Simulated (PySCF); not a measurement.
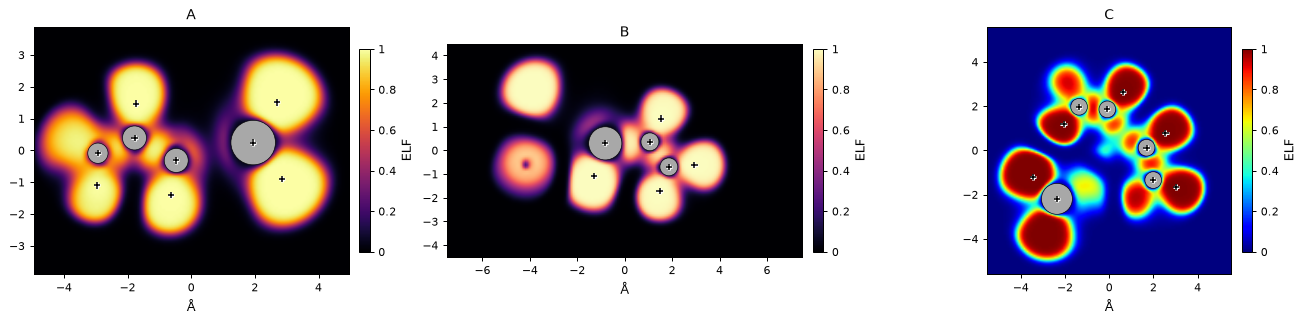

The electron localisation function of 3 systems, each on a plane through atoms (crosses mark nuclei in the plane; grey discs cover the cores).

Method: PBE0/pcSseg-1, SCF density, gas phase, non-relativistic in PySCF 2.14.0.

System 1: C6H14OSi2, the plane of atoms C5, C4 and H15. Geometry: GFN2-xTB.

```xyz
23

C    -1.3992    2.1848   -0.3601
C    -1.8770    1.1723    0.3379
C    -1.0586    0.3187    1.2549
C    -1.1978   -1.1491    0.9113
C    -0.0559   -2.0858    1.1301
C    -0.4925   -1.7559   -0.2746
Si    0.6199   -0.8250   -1.4762
O     1.7044    0.0651   -0.6645
Si    2.7515    1.1375   -0.0631
H    -2.0204    2.7746   -1.0130
H    -0.3600    2.4645   -0.3062
H    -2.9240    0.9049    0.2673
H    -1.4040    0.4663    2.2852
H    -0.0128    0.6178    1.1982
H    -2.1910   -1.5388    1.1161
H    -0.2518   -3.0750    1.5194
H     0.8777   -1.6629    1.4711
H    -1.0595   -2.5413   -0.7652
H    -0.1440    0.0802   -2.3338
H     1.4127   -1.7881   -2.2455
H     2.3765    2.4602   -0.5623
H     2.6190    1.0611    1.3935
H     4.0822    0.7409   -0.5138
```

System 2: C5H11NSi, the plane of atoms C6, C5 and H16. Geometry: GFN2-xTB.

```
atom    x (Å)    y (Å)    z (Å)
   C  -0.8532   1.7721   0.1866
   C  -0.6303   0.5132  -0.6330
  Si  -1.7375  -1.0358  -0.3830
   C   0.0411  -1.7310  -0.3194
   C   0.6313  -0.3043  -0.2321
   C   1.7820  -0.0500  -1.1426
   N   2.8766   0.5096  -0.8882
   H  -0.9429   1.5342   1.2449
   H  -0.0229   2.4675   0.0623
   H  -1.7666   2.2732  -0.1273
   H  -0.5581   0.7956  -1.6874
   H  -2.5952  -1.4413  -1.4942
   H  -2.4527  -1.0620   0.8921
   H   0.3315  -2.3722   0.5092
   H   0.3509  -2.2285  -1.2375
   H   0.9132  -0.0668   0.7980
   H   1.6375  -0.3703  -2.1732
   H   2.9865   0.8030   0.0835
```

System 3: C4H9F3Si2 (SMILES C=C[SiH2]C[SiH2]C(F)(F)F), the plane of atoms H10, C1 and H11. Geometry: GFN2-xTB.

```xyz
18

C    -3.2509   -1.4661   -0.4915
C    -2.5905   -0.3185   -0.4637
Si   -0.7398   -0.1235   -0.7655
C    -0.0273    0.7917    0.7724
Si    1.7548    1.3900    0.6466
C     2.8129   -0.1754    0.1781
F     2.6740   -0.5296   -1.1185
F     4.1357    0.0059    0.3706
F     2.4836   -1.2716    0.8951
H    -2.7517   -2.3991   -0.6956
H    -4.3137   -1.5334   -0.3126
H    -3.1541    0.5844   -0.2549
H    -0.5230    0.7212   -1.9481
H    -0.1064   -1.4320   -0.9116
H    -0.6608    1.6502    0.9947
H    -0.1159    0.1228    1.6307
H     2.0174    2.3264   -0.4445
H     2.3469    1.8430    1.9068
```

Match each panel to its system.

Panel A is system 2, C5H11NSi: the plane holds Si, C, N and H. C–N (1.26 Å): the ELF peaks at about 0.90 between the atoms; a short, multiple covalent bond. Panel B is system 3, C4H9F3Si2: the plane holds C, Si and H. C–C (1.32 Å): the ELF peaks at about 0.90 between the atoms (a multiple bond). Panel C is system 1, C6H14OSi2: the plane holds C, Si and H. C–C (1.32 Å): the ELF peaks at about 0.90 between the atoms; a multiple bond.

Timing: 3 timed runs behind this (PBE0/pcSseg-1 NMR shielding; inputs of 18 to 23 atoms) needed 1.9 to 3.7 min of wall time each, on one thread of Intel Xeon at 2.5 GHz. The hosts were shared with other jobs.
